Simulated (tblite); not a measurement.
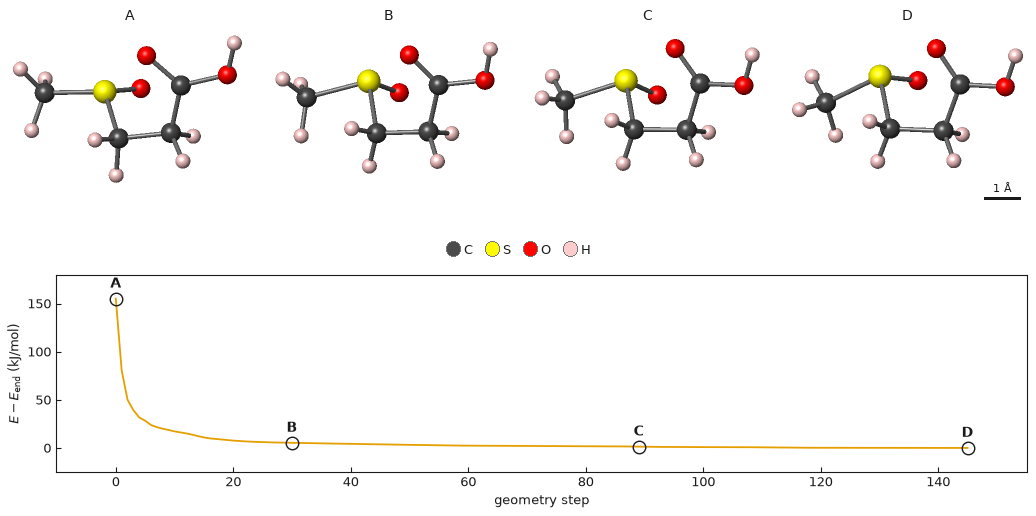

Frames of a relaxation of C$_{4}$H$_{8}$O$_{3}$S, marked on the history of the run. Style: ball-and-stick. Shown from a free direction.

Computed with GFN2-xTB geometry optimisation, gas phase in tblite. 

### What happens along the run?

Over 145 geometry steps the energy falls by 155.1 kJ/mol. An H atom moves most after the best rigid fit: 1.14 Å. Largest moves by element: H 1.14 Å, S 0.45 Å, O 0.43 Å, C 0.33 Å. Near-neighbour distances that change, for instance: C–S 1.769 → 1.856 Å, C–S 1.789 → 1.873 Å, C–O 1.279 → 1.203 Å, C–O 1.394 → 1.334 Å. Bond angles that change, for instance: C–S–C 113.5° → 94.3°, C–O–H 119.9° → 110.5°, S–C–H 114.6° → 106.4°. Among other motions, groups turn about C–S by about 20°. Cost: 1.1 s on 1 thread of AMD EPYC 7B13, with other jobs on the host. From step 0 to 30: H atoms move most (0.35 Å), energy −149.8 kJ/mol. From step 30 to 89: an H atom moves most (0.54 Å), energy −3.90 kJ/mol. From step 89 to 145: an O atom moves most (0.49 Å), energy −1.41 kJ/mol.

```csv
step,"E − E(0), kJ/mol"
0,0.00
1,-74.51
2,-105.03
3,-115.86
4,-123.45
5,-126.81
6,-131.32
7,-133.51
8,-135.13
9,-136.44
10,-137.90
17,-145.73
24,-148.83
31,-149.93
38,-150.65
46,-151.52
53,-152.15
60,-152.71
67,-153.02
74,-153.23
81,-153.34
88,-153.60
95,-154.10
102,-154.23
109,-154.41
117,-154.86
124,-154.92
131,-154.94
138,-155.03
145,-155.09
```
